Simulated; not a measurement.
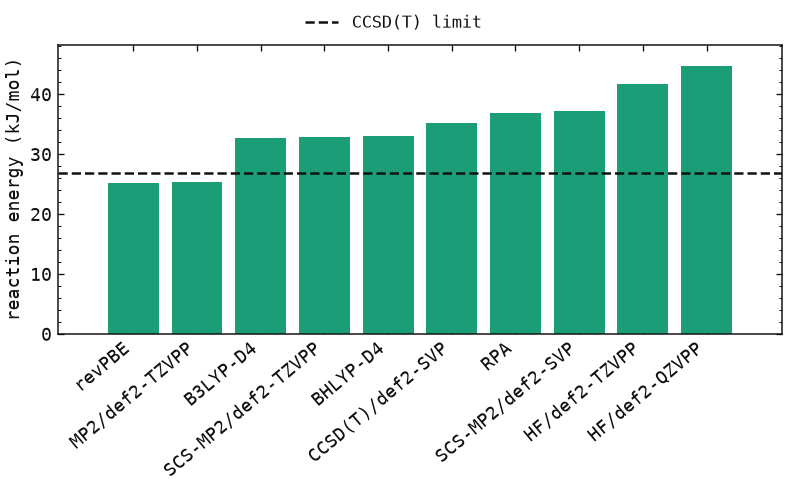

Electronic reaction energy of CH₃FSi (C[Si]F) [singlet] + HBr (Br) → CH₃BrSi (C[Si]Br) [singlet] + HF (F) (SMILES in brackets) at several levels (functionals in def2-TZVPP unless a basis is named), isolated molecules at PBE0-D4 triple-zeta geometries, minima by their frequencies, no zero-point or thermal terms. The line is frozen-core CCSD(T) at the basis limit (MP2 extrapolated from triple and quadruple zeta, plus CCSD(T) less MP2 in a smaller set). RPA holds a correlation term that converges slowly with the basis, so part of the distance to the limit is basis error. No dispersion term is added to revPBE. The distance of MP2/def2-TZVPP, SCS-MP2/def2-TZVPP, CCSD(T)/def2-SVP and SCS-MP2/def2-SVP to the limit includes basis error. The limit lies 5.0 kJ/mol from CCSD(T)/def2-TZVPP, so the line itself is uncertain by a part of that.

Question: What range do the values span, the line included?

Answer: From 25.1 kJ/mol (revPBE) to 44.6 kJ/mol (HF/def2-QZVPP).

Question: What do zero-point energy and temperature add?

Answer: Zero-point change 6.3 kJ/mol; at 298.15 K and 1 bar the CCSD(T) limit plus thermal terms gives an enthalpy of reaction of 34.0 and a free energy of 34.6 kJ/mol (harmonic PBE0-D4 modes, ideal gas).

Caveats: no scalar relativity up to krypton; outer-core shells are correlated without core-valence functions, which makes the correlated values less sure.
